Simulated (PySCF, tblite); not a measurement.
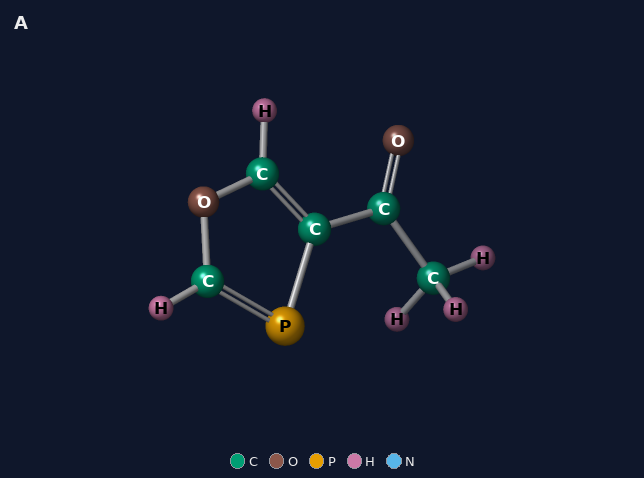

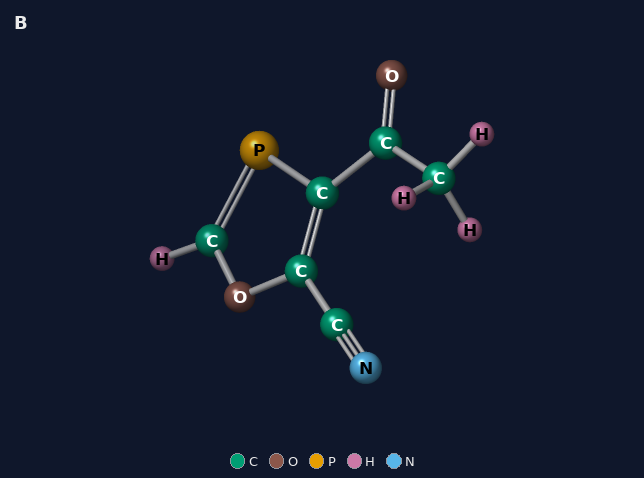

Two related species, optimised with GFN2-xTB; properties computed with PySCF 2.14.0. Both: charge 0, singlet.

Identify both.

Answer. A is C5H5O2P (CC(=O)c1cocp1), B is C6H4NO2P (CC(=O)c1pcoc1C#N).

Compare them. With PBE0/pcSseg-1: dipole moment (D), HOMO–LUMO gap (eV), HOMO energy (Kohn–Sham orbital) (eV), shielding of P (ppm), Hirshfeld charge of P (e), IAO charge of P (e). With GFN2-xTB: mean P–C length (Å).

| quantity | A | B |
| --- | --- | --- |
| dipole moment (D) | 2.24 | 1.98 |
| HOMO–LUMO gap (eV) | 5.76 | 5.15 |
| HOMO energy (Kohn–Sham orbital) (eV) | −7.38 | −7.85 |
| shielding of P (ppm) | 183.7 | 164.6 |
| Hirshfeld charge of P (e) | 0.07 | 0.11 |
| IAO charge of P (e) | 0.30 | 0.39 |
| mean P–C length (Å) | 1.745 | 1.748 |

Each is one conformer, and GFN2-xTB frequency runs at these geometries show minima.

The geometry is semi-empirical. Around P such bond lengths and angles can be off by a tenth of an ångström or more and by several degrees, and values that hang on the shape move with them.

Timing: of two of the runs behind this (PBE0/pcSseg-1 NMR shielding; inputs of 13 to 14 atoms), the shorter took 20 s of wall time and the longer 33 s, on one thread (processor not recorded).
